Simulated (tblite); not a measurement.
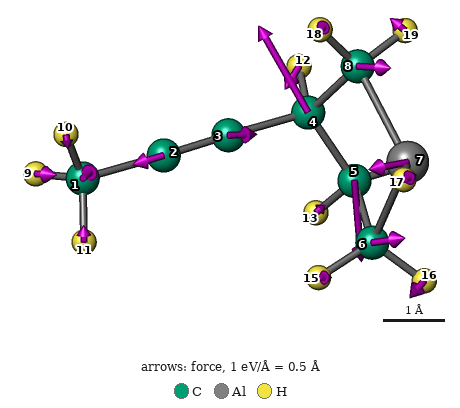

Starting geometry of C$_{7}$H$_{11}$Al with the computed forces as purple arrows. The picture is a ball-and-stick view, seen at a tilt.

The calculation used GFN2-xTB geometry optimisation, gas phase (tblite 0.8.0). 

> What follows when this structure is relaxed?

It isn't relaxed: the largest force vector, on a C atom, is 3.32 eV/Å. The final displacements have little in common with the starting forces (cosine between the two patterns 0.15). After 116 geometry steps the energy has fallen by 76.5 kJ/mol. An H atom moves most after the best rigid fit: 1.14 Å. Largest moves by element: H 1.14 Å, Al 0.90 Å, C 0.33 Å. Some distances before and after: Al–C 3.287 → 2.538 Å, C–C 1.459 → 1.544 Å, Al–H 1.601 → 1.539 Å, C–H 1.137 → 1.096 Å. Bond angles that change, for instance: Al–C–H 109.0° → 121.2°, Al–C–H 110.1° → 121.9°, C–C–Al 97.8° → 88.1°. Among other motions, torsion angles change about C–C by about 25°. Cost: 1.5 s on 1 thread of Arm Neoverse N1, on a shared host.
